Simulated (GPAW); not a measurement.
# Where the electrons go in Nb₃Si

Nb₃Si in the cubic space group Pm3̄m, a = 4.064 Å. The map shows the electron density less that of free, spherical, neutral atoms set at the same places, in a plane through a Nb atom and its nearest neighbour. It comes from a density by PBE in GPAW (a 450 eV cutoff and 6 × 6 × 6 k-points). The geometry is the one relaxed with PBE. Red marks more electrons than in the free atoms, blue fewer; grey discs hide the 0.65 Å about each nucleus in or near the plane. Values under −0.14 e/Å³, found near nuclei, share the last colour.

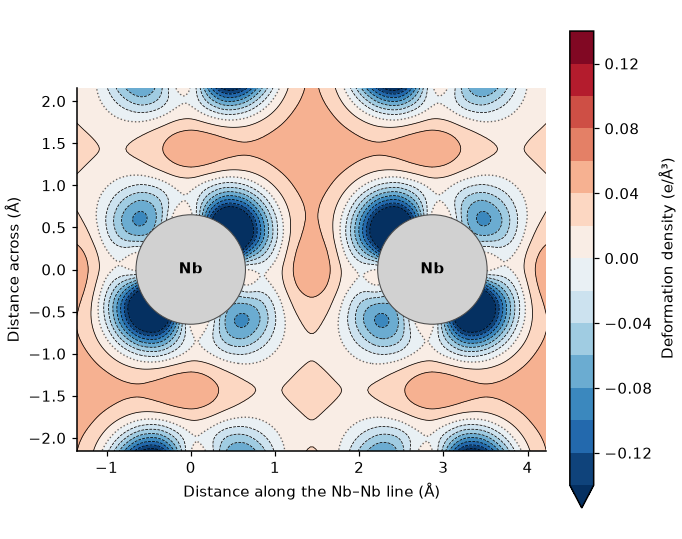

The two atoms are 2.87 Å apart, and the deformation density between them is highest about halfway, at 0.059 e/Å³. Counted over the region closer to an atom than to any other, the charges are Si −0.29 e and Nb +0.10 e (positive where electrons were lost). In the whole cell, more than half an ångström from the nuclei, the deformation density runs from −0.312 to 0.073 e/Å³. Whether Nb₃Si takes this structure at room conditions isn't tested here.

Unless a measurement is named, the values are calculated.

Measured cost: 12 s on 4 MPI ranks of Arm Neoverse N1, shared host (GPAW, SCF and density, PBE, Nb3Si, 4 atoms, k-mesh 6×6×6, cutoff 450 eV).
